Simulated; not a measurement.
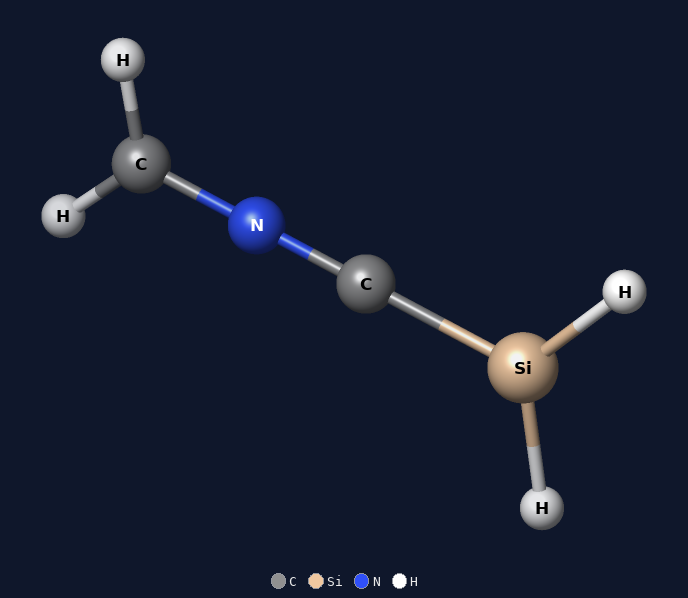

The species has charge +1 and is a spin singlet. The computed structure is the end point of a PBE0-D4/def2-TZVP optimisation. No frequency run is at hand to confirm it as a minimum. Level of theory: RKS PBE-D4/def2-TZVPP.

**Estimate the dispersion correction.**

−12.0 kJ/mol.

Cost: the PBE-D4/def2-TZVPP run behind this (8 atoms in its input) took 1.6 s (wall time) on 2 threads of AMD EPYC 7R43. The host was shared, so the time is rough. The program was a development build.
